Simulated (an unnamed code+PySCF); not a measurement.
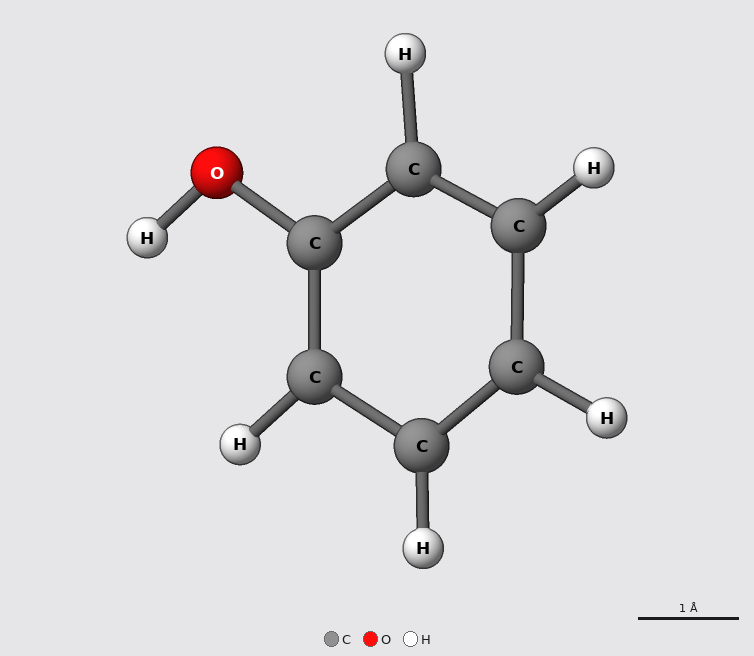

Charge 0, singlet. Geometry: a fixed input geometry, not necessarily a minimum. Basis: def2-SVP. Computed at fixed atoms with the unnamed code. R, U and RO name restricted, unrestricted and restricted open-shell orbitals; core potentials come with def2 and Stuttgart sets past Kr, some runs use density fitting (about 1 meV), and each entry rests on the lowest determinant that the runs found.

```xyz
13
charge 0, multiplicity 1
C     0.9409    0.0072   -0.0483
C     0.2820    1.1822   -0.0117
C    -1.1623    1.2219   -0.0376
C    -1.8075   -0.0011   -0.0039
C    -1.1600   -1.2618    0.0052
C     0.2422   -1.1851   -0.0375
O     2.2971   -0.0917   -0.0308
H     0.7436    2.1838   -0.0110
H    -1.7094    2.1024    0.0332
H    -2.9909   -0.0308   -0.0222
H    -1.6967   -2.1918    0.0392
H     0.8431   -2.1816    0.0296
H     2.6907    0.8452    0.0235
```

Give total energies (hartree), correlation energies and ⟨S²⟩ of the determinant for R-MP2 (7 frozen); RHF; U-MP2 (7 frozen); UHF.

```json
{"method": "RHF", "energy (Eh)": "-305.3068", "correlation (mEh)": "–", "⟨S²⟩": "0.00"}
{"method": "UHF", "energy (Eh)": "-305.3100", "correlation (mEh)": "–", "⟨S²⟩": "0.45"}
{"method": "U-MP2 (7 frozen)", "energy (Eh)": "-306.2441", "correlation (mEh)": "-934.1", "⟨S²⟩": "0.45"}
{"method": "R-MP2 (7 frozen)", "energy (Eh)": "-306.2749", "correlation (mEh)": "-968.0", "⟨S²⟩": "0.00"}
```
